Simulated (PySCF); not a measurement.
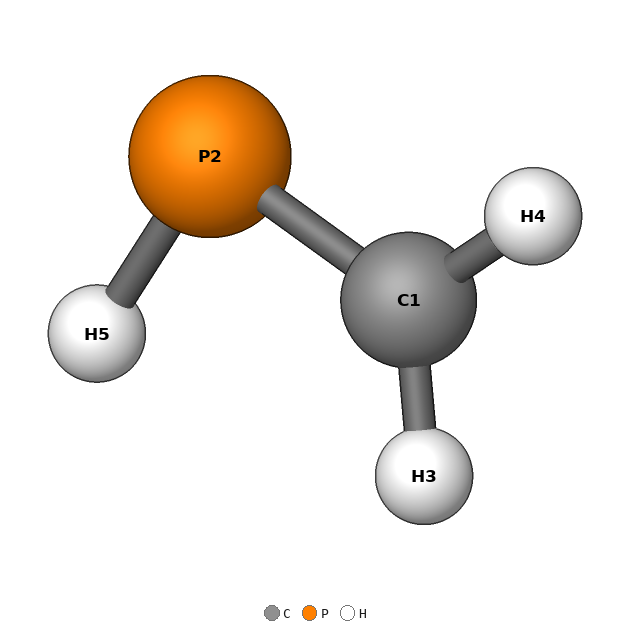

The computed structure is the end point of a GFN2-xTB optimisation. No frequency run is at hand to confirm it as a minimum. Properties computed with B3LYP/pcJ-1 indirect spin-spin coupling, non-relativistic, gas phase (PySCF 2.14.0). Isotopes: 13C, 1H, 31P.

Give the spin–spin coupling constants of these pairs, with the number of bonds between them: C1/H3, C1/H4, P2/H5, P2/H4, P2/H3, H3/H4, H4/H5.

```csv
pair,bonds apart,J (Hz)
"C1, H3",1,169.6
"C1, H4",1,166.2
"P2, H5",1,107.3
"P2, H4",2,37.4
"P2, H3",2,−26.0
"H3, H4",2,−4.3
"H4, H5",3,23.7
```

The geometry is semi-empirical. Around P such bond lengths and angles can be off by a tenth of an ångström or more and by several degrees, and values that hang on the shape move with them.

The B3LYP/pcJ-1 indirect spin-spin coupling run behind this (5 atoms in its input) took 2 s of wall time on one thread (processor not recorded).
